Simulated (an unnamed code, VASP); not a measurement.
## PbO in two plane-wave programs

One calculation is typed for both programs; each brings its own data sets. How far apart do they land? The cell is generated by rule, not measured, and may not be a known phase. The cell is taken from a series of VASP runs on this material, whose earlier steps may have relaxed, scaled or displaced it; both programs get it as it stands. Valence electrons are named where the data sets of a main pair hold unlike numbers.

Calculated with the unnamed code; plane waves, with VASP 6.6.1 beside it; band structure at HSE06.

The structure was built from a prototype and need not be the compound's stable phase.

## 1. The structure

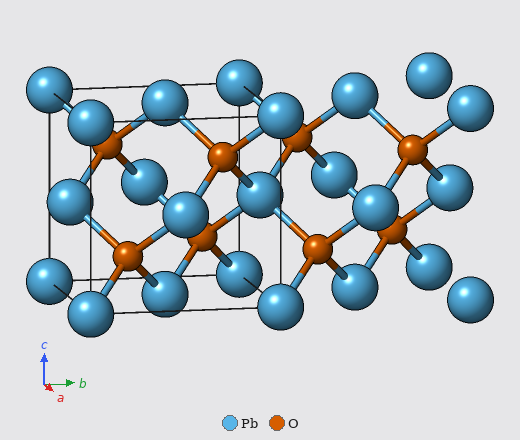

Start, viewed slightly off an axis; lead blue, oxygen orange. 1×2×1 cells are drawn. This picture shows the conventional cell, with its axes. Bonds to atoms that aren't drawn are left out. Some periodic images of atoms are drawn too.

Structure file:

```cif
data_structure
_symmetry_space_group_name_H-M 'F-43m'
_symmetry_Int_Tables_number 216
_cell_length_a 4.9652
_cell_length_b 4.9652
_cell_length_c 4.9652
_cell_angle_alpha 90.000
_cell_angle_beta 90.000
_cell_angle_gamma 90.000
_cell_volume 122.41
loop_
_atom_site_label
_atom_site_type_symbol
_atom_site_symmetry_multiplicity
_atom_site_Wyckoff_symbol
_atom_site_fract_x
_atom_site_fract_y
_atom_site_fract_z
_atom_site_occupancy
Pb1 Pb 4 a 0.00000 0.00000 0.00000 1
O1 O 4 d 0.25000 0.25000 0.75000 1
```

## 2. The unnamed code: band structure, HSE06

The unnamed code runs on its default PAW (the set named soft_2) files.

A single point gives forces, pressure and levels at one fixed geometry, so differences don't come from the geometry; what else differs is listed under the comparison.

input.yaml

```yaml
crystal:
  lattice:
    - [0.0, 2.48261, 2.48261]
    - [2.48261, 0.0, 2.48261]
    - [2.48261, 2.48261, 0.0]
  atoms:
    - { symbol: Pb, position: [0.0, 0.0, 0.0] }
    - { symbol: O, position: [0.25, 0.25, 0.25] }
hamiltonian:
  xc: { exchange: pbe, correlation: pbe, exx: { coeff: 0.25, omega: 0.2 } }
  pseudopotentials: { kind: paw }
kpoints:
  mp_grid: { grid: [6, 6, 6] }
  band_path:
    path:
      - [0.0, 0.0, 0.0]
      - [0.5, 0.0, 0.5]
      - [0.5, 0.21429, 0.71429]
      - [0.41071, 0.33929, 0.75]
      - [0.16071, 0.16071, 0.32143]
      - [0.21429, 0.21429, 0.21429]
      - [0.55357, 0.39286, 0.55357]
      - [0.58929, 0.25, 0.66071]
      - [0.5, 0.28571, 0.71429]
      - [0.5, 0.5, 0.5]
      - [0.375, 0.375, 0.75]
      - [0.5, 0.0, 0.5]
    npoints: 1
scf:
  occupations: { method: gaussian, width: 0.02 }
  n_extra_bands: 7
output:
  forces: true
  stress: true
  eigenvalues: true
```

On the command line:

```sh
$ dft run input.yaml --threads 4 --pin off --max-ram 9216MiB --backend cpu --events-out ev --progress --plain --runs-dir out
```

Numbers of over 12 decimals in the logs are rounded to 6 here.

Log:

```text
Warning: output.stress: scf.convergence.dr2_threshold = 1e-7 eV (the SCF's general default) is looser than the 2e-10 eV advised for a printed stress (1e-10 eV for each atom of the cell: 2). What an SCF threshold leaves in a stress goes as its square root, and in the free energy as the threshold itself, and one threshold admits the most on a small cell: [figures from the program's tests cut] Set scf.convergence.dr2_threshold to 2e-10 eV or tighter. The threshold is an SCF's pass mark: one that does not reach it within its budget of iterations ends unconverged, or closes short of it on a stop that the run arms, and scf.convergence.dr2_threshold's page says what that costs each kind of run
Warning: output.stress: scf.exx.energy_threshold = 1e-6 eV is looser than the 2e-8 eV advised for a stress under a hybrid functional (1e-8 eV for each atom of the cell: 2). Every SCF of the exchange loop can meet its threshold on dr2 while the loop round them stops early: no threshold on dr2 bounds what that leaves in the stress. Set scf.exx.energy_threshold to 2e-8 eV or tighter. The threshold is the loop's pass mark: a loop that does not reach it within its budget of cycles ends unconverged, and scf.exx.energy_threshold's page has the law
scf.n_extra_bands = 7 over 10 filled bands (N_el = 20.0): the run solves 17 bands
Engine: dft, aarch64-unknown-linux-gnu
Pseudopotentials: kind: paw
Pseudopotential: Pb, paw, valence charge 14, recommended cutoff 420 eV (normal), Pb.paw
Pseudopotential: O, paw, valence charge 6, recommended cutoff 420 eV (normal), O.paw
Functional definition: unnamed
  parameter a_1 = 0.25
  parameter omega_1 = 0.2/angstrom
  exchange = pbe_x + (-a_1)*pbe_x_sr(omega_1) + a_1*exact_x_sr(omega_1)
  correlation = pbe_c
Crystal: 2 atoms, lattice volume = 30.602 Å³
Basis set: ecut = 420 eV, 609 PW (Γ), exchange–correlation on 48×48×48 points (8 copies of the dense FFT grid, shifted against one another)
Bands: 17, of which v1, the nominal top of the filled ones, is band 10 counted from 1 (9 counted from 0)
Symmetry: 24 space group operations
Space group: F-43m (ITA 216), of the structure as read, at distance tolerance 3.1e-5 Å
k-points: 16 of 216 (time reversal used)
Non-local potential: Pb, projectors of the file, l = 0: 2, l = 1: 2, l = 2: 2, l = 3: 2
Non-local potential: O, projectors of the file, l = 0: 2, l = 1: 2, l = 2: 1
PAW form: soft (Blöchl's): semilocal exchange-correlation on the pseudo side does not see the compensation charge
PAW frozen core: Pb, regenerated for the run's functional, and the local potential with it (the file was generated under x = pbe(κ = 0.804, μ = 0.219515), c = pbe(β = 0.066725))
PAW frozen core: O, regenerated for the run's functional, and the local potential with it (the file was generated under x = pbe(κ = 0.804, μ = 0.219515), c = pbe(β = 0.066725))
PAW one-centre angular grid: Pb, 590 points (default); XC on 64 Gauss nodes
PAW one-centre angular grid: O, 110 points (default); XC on 96 Gauss nodes
Initial density: superposition of atomic densities (neutral atoms: chi_scale 0, normalization atom), corrected by the library's trained network
Initial wavefunctions: pseudopotential atomic-orbital guess
Functional: x = pbe(κ = 0.804, μ = 0.219515), c = pbe(β = 0.066725), warm-up for x = pbe(κ = 0.804, μ = 0.219515) + 0.25 (exact − pbe) at short range (hse, ω = 0.2 Å⁻¹), c = pbe(β = 0.066725)
SCF iter   1: F=—  HF=-12471.352599 eV  |F-HF|=—  |Δ(HF+E_count)|=         —  Δρ=5.68e-3  dr2=7.46e-3  ethr=1.77e-3  ⟨swp⟩=11.2  Hψ=1464  notcnv=0
preconditioner: auto → none  [insulator: Δε(μ)=0.571 eV  Ē_g=22.533 eV  σ=0.020 eV  W_gap=0.75  n_scr=14 (ndim 8)  ℏωp=30.0 eV  f_vac=0.008  D(μ)=2.50/eV (n_scr^D=26)]
SCF iter   2: F=—  HF=-12471.352557 eV  |F-HF|=—  |Δ(HF+E_count)|=   4.18e-5  Δρ=2.44e-3  dr2=1.55e-3  ethr=3.73e-5  ⟨swp⟩=3.8  Hψ=615  notcnv=0  defer=3
iter 3 solved again at ethr=2.45e-7 eV; its pass at ethr=7.74e-6 eV (dr2=4.91e-5 eV) is discarded
SCF iter   3: F=—  HF=-12471.352762 eV  |F-HF|=—  |Δ(HF+E_count)|=   2.06e-4  Δρ=4.56e-4  dr2=4.57e-5  ethr=2.45e-7  ⟨swp⟩=3.1  Hψ=1082  notcnv=0
SCF iter   4: F=—  HF=-12471.352762 eV  |F-HF|=—  |Δ(HF+E_count)|=   1.70e-7  Δρ=4.29e-5  dr2=6.05e-7  ethr=2.29e-7  ⟨swp⟩=2.8  Hψ=450  notcnv=0
SCF iter   5: F=—  HF=-12471.352763 eV  |F-HF|=—  |Δ(HF+E_count)|=   9.30e-7  Δρ=1.90e-5  dr2=8.41e-8  ethr=3.02e-9  ⟨swp⟩=4.8  Hψ=703  notcnv=0
SCF iter   6: F=—  HF=-12471.352763 eV  |F-HF|=—  |Δ(HF+E_count)|=   1.34e-8  Δρ=3.57e-6  dr2=2.69e-9  ethr=4.20e-10  ⟨swp⟩=3.0  Hψ=488  notcnv=0
SCF iter   7: F=-12471.352763 eV  HF=-12471.352763 eV  |F-HF|=2.40e-10  |Δ(HF+E_count)|=  5.35e-10  Δρ=1.18e-6  dr2=3.39e-10  ethr=1.34e-11  ⟨swp⟩=4.0  Hψ=527  notcnv=0
SCF 1 converged in 7 iterations: F = -12471.352763 eV  dr2 = 3.39e-10
  greatest PAW one-centre occupation: 0.980 electrons in one spin orbital (limit 2), on the Pb atom at site 0 (counted from 0), in its partial waves of l = 2
Initial density: handed on by an earlier stage of this run
Initial wavefunctions: those handed on with the density
Functional: x = pbe(κ = 0.804, μ = 0.219515) + 0.25 (exact − pbe) at short range (hse, ω = 0.2 Å⁻¹), c = pbe(β = 0.066725)
Exchange kernel: α = 0.2500, screened, ω = 0.2000 Å⁻¹, Wigner–Seitz truncation, v(0) = 1128.2337 eV·Å³, q-mesh 6×6×6, nearest image of the exchange supercell L = 21.07 Å, pair-density grid 15×15×15, without the augmentation charges, whose exchange is taken in its separable form by FFT convolution over the k-point mesh (sized by the pseudopotential files, 20×20×20 at the most), smooth part of the exact exchange by density-matrix convolution
Frozen-core exchange: fock
iter 1 solved again at ethr=1.45e-4 eV; its pass at ethr=1.00e-1 eV (dr2=2.90e-2 eV) is discarded
SCF iter   1: F=—  HF=-12474.584095 eV  |F-HF|=—  |Δ(HF+E_count)|=         —  Δρ=9.23e-3  dr2=2.86e-2  ethr=1.45e-4  ⟨swp⟩=4.4  Hψ=1368  notcnv=0
preconditioner: auto → none  [insulator: Δε(μ)=0.978 eV  Ē_g=24.968 eV  σ=0.020 eV  W_gap=0.75  n_scr=14 (ndim 8)  ℏωp=30.0 eV  f_vac=0.006  D(μ)=2.50/eV (n_scr^D=26)]
SCF iter   2: F=—  HF=-12474.582180 eV  |F-HF|=—  |Δ(HF+E_count)|=   1.91e-3  Δρ=6.29e-3  dr2=5.23e-3  ethr=1.34e-4  ⟨swp⟩=3.0  Hψ=644  notcnv=0
SCF iter   3: F=—  HF=-12474.580603 eV  |F-HF|=—  |Δ(HF+E_count)|=   1.58e-3  Δρ=1.97e-3  dr2=1.36e-3  ethr=2.57e-5  ⟨swp⟩=3.1  Hψ=637  notcnv=0
SCF iter   4: F=—  HF=-12474.580215 eV  |F-HF|=—  |Δ(HF+E_count)|=   3.88e-4  Δρ=4.24e-4  dr2=2.42e-5  ethr=6.24e-6  ⟨swp⟩=3.3  Hψ=561  notcnv=0
SCF iter   5: F=-12474.580218 eV  HF=-12474.580219 eV  |F-HF|=3.36e-7  |Δ(HF+E_count)|=   3.72e-6  Δρ=7.81e-5  dr2=9.19e-7  ethr=1.05e-7  ⟨swp⟩=4.0  Hψ=617  notcnv=0
SCF 2 stopped early in 5 iterations: F = -12474.580218 eV  dr2 = 9.19e-7
  greatest PAW one-centre occupation: 0.981 electrons in one spin orbital (limit 2), on the Pb atom at site 0 (counted from 0), in its partial waves of l = 2
hybrid outer 1: dexx = +6.207e-3 eV, tail = 1.29e-5 eV
Exchange kernel: α = 0.2500, screened, ω = 0.2000 Å⁻¹, Wigner–Seitz truncation, v(0) = 1128.2337 eV·Å³, q-mesh 6×6×6, nearest image of the exchange supercell L = 21.07 Å, pair-density grid 15×15×15, without the augmentation charges, whose exchange is taken in its separable form by FFT convolution over the k-point mesh (sized by the pseudopotential files, 20×20×20 at the most), smooth part of the exact exchange by density-matrix convolution
Frozen-core exchange: fock
SCF iter   1: F=—  HF=-12474.580103 eV  |F-HF|=—  |Δ(HF+E_count)|=         —  Δρ=5.47e-5  dr2=7.52e-7  ethr=3.23e-7  ⟨swp⟩=5.1  Hψ=725  notcnv=0
preconditioner: auto → none  [insulator: Δε(μ)=0.929 eV  Ē_g=24.893 eV  σ=0.020 eV  W_gap=0.75  n_scr=14 (ndim 8)  ℏωp=30.0 eV  f_vac=0.008  D(μ)=2.50/eV (n_scr^D=26)]
SCF iter   2: F=—  HF=-12474.580103 eV  |F-HF|=—  |Δ(HF+E_count)|=   3.10e-8  Δρ=1.70e-5  dr2=4.19e-8  ethr=3.68e-9  ⟨swp⟩=4.0  Hψ=643  notcnv=0
SCF iter   3: F=-12474.580103 eV  HF=-12474.580103 eV  |F-HF|=1.06e-10  |Δ(HF+E_count)|=   2.26e-8  Δρ=6.17e-6  dr2=4.43e-9  ethr=2.03e-10  ⟨swp⟩=3.8  Hψ=595  notcnv=0  defer=1
SCF 3 converged in 3 iterations: F = -12474.580103 eV  dr2 = 4.43e-9
  Residual-converged pass: ⟨swp⟩=4.0  Hψ=569  notcnv=0  max |occ|·‖R‖ = 2.3e-6 eV (tolerance 2.4e-6 eV)  dr2=4.65e-9  dr2_onsite=2.88e-9  max |Δocc| = 0.0e0
hybrid outer 2: dexx = +1.445e-7 eV, tail = 1.79e-8 eV, Δε = 2.40e-3 eV (about 1.07e-4 eV left of the loop's levels)
NSCF: frozen V_eff on 12 k-points
hybrid SCF converged: 2 outer / 8 inner (+7 warm-up), last move |dexx| = 1.45e-7 eV, tail = 1.79e-8 eV
Stability not checked: this state was not tested for a lower state beside it, because the functional holds exact exchange (a hybrid, or Hartree-Fock), whose exchange loop this test does not read (fock_operator; see scf.lower_state_search)
Free energy (F): -12474.580103 eV
Frozen-core exchange: fock
Harris-Foulkes:  -12474.580103 eV  (|F-HF|=1.06e-10)
Internal energy: -12474.579604 eV  (E = F + TS)
E sigma→0 (E₀):  -12474.579854 eV
Entropy (-TS):   -0.000499 eV (-0.250 meV/atom)
Fermi energy:    14.083695 eV
--- Per-component energies (eV) ---
  E_band       = -12.290893
  E_kinetic    = 477.288042
  E_local      = -1244.565771  (includes V_loc(G=0)·N_el)
  E_nonlocal   = 398.653736
  E_hartree    = 499.095700
  E_xc         = -237.807566
  E_vxc        = -184.766748  (∫ρ·V_xc dr)
  E_exx        = -51.686250  (= α·E_x^exact, valence–valence)
  E_paw        = -10578.105074  (= ΣΔE_a)
  E_vpaw       = -353.720234  (= ΣTr[D̂ρ^β])
  E_aug_tail   = 0.002418  (compensation charges beyond the density's cutoff)
  E_ewald      = -1737.760447
  E_core_change = 0.305609  (= ΣΔE_core)
  E_smearing   = -0.000499  (= −TS)
  E_closure    = -0.000001  (closes the sum)
  Σ components = -12474.580103   (vs F -12474.580103, Δ=0.00e0)
--- Forces (eV/Å), atoms counted from 1 ---
  atom   1  Pb    -0.00000000     0.00000000     0.00000000
  atom   2  O      0.00000000     0.00000000     0.00000000
  max |Σ_I F_I| component: 2.22e-16 eV/Å
--- Stress (GPa, compression-positive) ---
       51.591366       0.000000       0.000000
        0.000000      51.591366       0.000000
       -0.000000       0.000000      51.591366
  P = ⅓ Tr σ = 51.5914 GPa (515.914 kbar)
--- Band table (eV; the first three rows and the last of 16) ---
  k-point 0: bands = [... 6 lower, 5.6672, 8.7512, 8.7512, 8.7512, 20.8362, 20.8362, 20.8362, 25.2919, ... 3 higher]
  k-point 1: bands = [... 6 lower, 4.8921, 8.5299, 8.5299, 9.3114, 18.5756, 21.0447, 21.0447, 25.2618, ... 3 higher]
  k-point 2: bands = [... 6 lower, 3.1936, 8.0978, 8.0978, 10.3242, 16.6523, 21.1285, 21.1285, 24.0200, ... 3 higher]
  k-point 15: bands = [... 6 lower, 2.7011, 6.0589, 6.2913, 14.0742, 15.0037, 19.4094, 19.8227, 23.9343, ... 3 higher]
```

Wall time 35 s (4 threads of Arm Neoverse V1, shared host); peak memory 1 GiB; 2.1 min of CPU time.

Reading the cycles: dr2 is the Hartree energy of the density residual (eV), the measure of convergence; HF is the Harris–Foulkes estimate of the energy, which meets the free energy F at convergence.

(Part 1 of 2 ends here.)

[Lines on the potential files, build, host, timing and source positions are cut from VASP's logs without a mark.]

[Logs are printed without paths, hosts, clocks, repeated set-up lines and the standing remarks that a program may print on its own settings, such as how far it seeks lower states.]

[Hosts, paths, dates, database ids (printed as entryN), source tags and the programs' standing remarks are cut or masked in the printed files.]
